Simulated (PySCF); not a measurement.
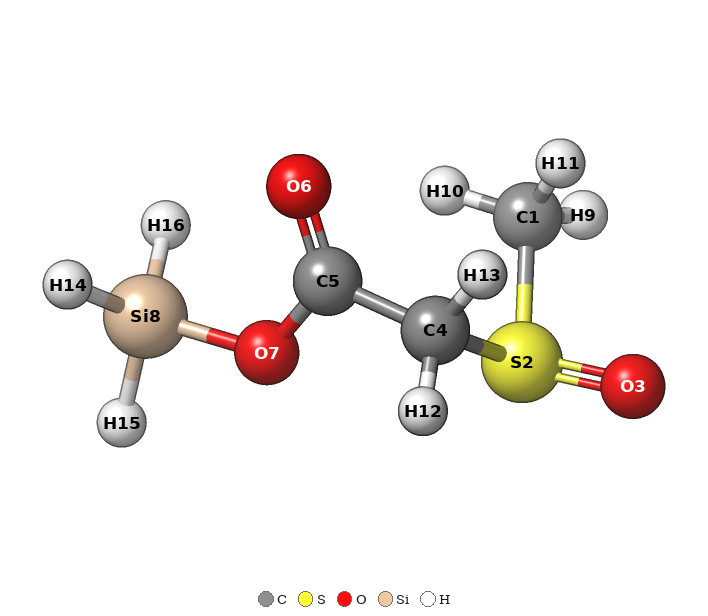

The geometry was computed by an optimisation with GFN2-xTB. No frequency run is at hand to confirm it as a minimum. Electric field gradients from the ground-state density, PBE0/pcSseg-1 (PySCF 2.14.0), non-relativistic apart from any core potentials.

Give the largest field-gradient component, the quadrupole coupling constant and the asymmetry for 33S at S2 (Q = −67.81 mb), 17O at O3 (Q = −25.6 mb), 17O at O6 (Q = −25.6 mb), 17O at O7 (Q = −25.6 mb), 2H at H9 (Q = 2.86 mb), 2H at H10 (Q = 2.86 mb).

```json
{"atom": "S2", "V_zz (a.u.)": "−2.100", "e²qQ/h (MHz)": "33.5", "η": "0.14"}
{"atom": "O3", "V_zz (a.u.)": "1.652", "e²qQ/h (MHz)": "−9.94", "η": "0.39"}
{"atom": "O6", "V_zz (a.u.)": "−1.623", "e²qQ/h (MHz)": "9.76", "η": "0.22"}
{"atom": "O7", "V_zz (a.u.)": "1.353", "e²qQ/h (MHz)": "−8.14", "η": "0.15"}
{"atom": "H9", "V_zz (a.u.)": "0.316", "e²qQ/h (MHz)": "0.212", "η": "0.04"}
{"atom": "H10", "V_zz (a.u.)": "0.317", "e²qQ/h (MHz)": "0.213", "η": "0.05"}
```

The geometry is semi-empirical. Around Si such bond lengths and angles can be off by a tenth of an ångström or more and by several degrees, and values that hang on the shape move with them.

Run time: the PBE0/pcSseg-1 NMR shielding run behind this (16 atoms in its input) took 40 s (wall time) on one thread of Intel Xeon Platinum 8259CL, with a peak memory of 0.9 GiB. The host was shared with other jobs.
